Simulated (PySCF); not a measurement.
```xyz
12

C    -1.2662   -0.4095   -0.1020
C    -0.0205    0.4154   -0.4183
O    -0.0512    1.6970    0.1367
C     1.2277   -0.3348    0.0790
F     1.3116   -1.5738   -0.4261
F     2.3653    0.2905   -0.2353
F     1.2144   -0.4618    1.4186
H    -1.3400   -0.5846    0.9704
H    -1.2272   -1.3668   -0.6141
H    -2.1462    0.1358   -0.4315
H     0.0950    0.5578   -1.4982
H    -0.1615    1.6343    1.0949
```

Geometry: GFN2-xTB.

Theory: PySCF, PBE0/pcSseg-1, SCF density, gas phase, non-relativistic.

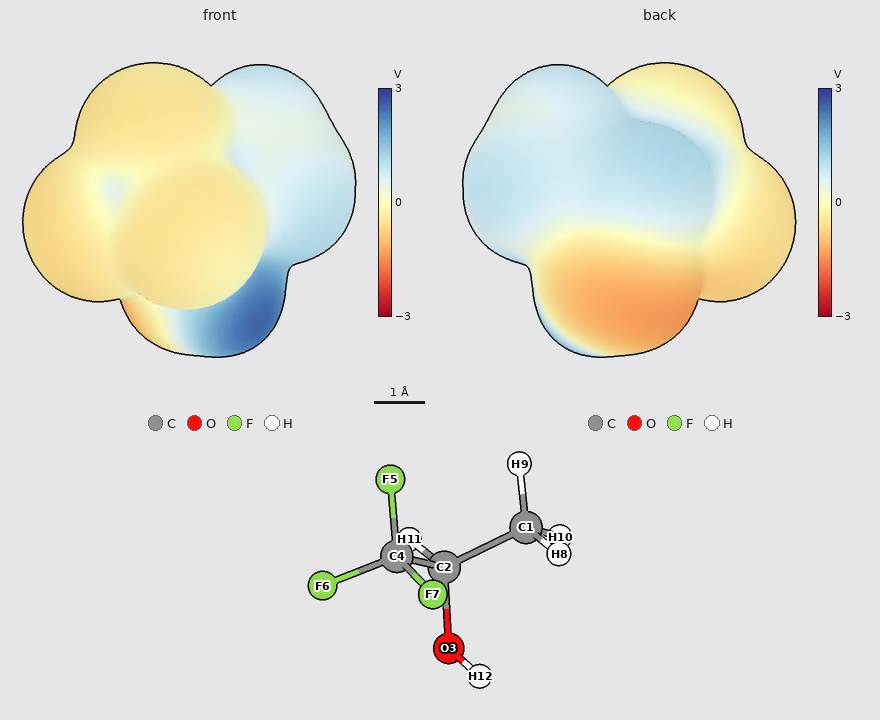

C3H5F3O. The molecular electrostatic potential painted on the density surface at 0.002 e/bohr³, seen from the front and from behind; the colour scale runs from red (negative) to blue (positive). The bare structure is drawn below in the same view.

### Describe the electrostatic potential map.

The most negative region (about −1.4 V) lies over O3, the most positive (about +2.4 V) over H12. O3 is a likely acceptor of a hydrogen bond.

Time and hardware: the PBE0/pcSseg-1 NMR shielding run behind this (12 atoms in its input) needed 19 s of wall time on one thread of Intel Xeon Platinum 8375C, with a peak memory of 0.77 GiB. The host was shared with other jobs, which can slow a run.
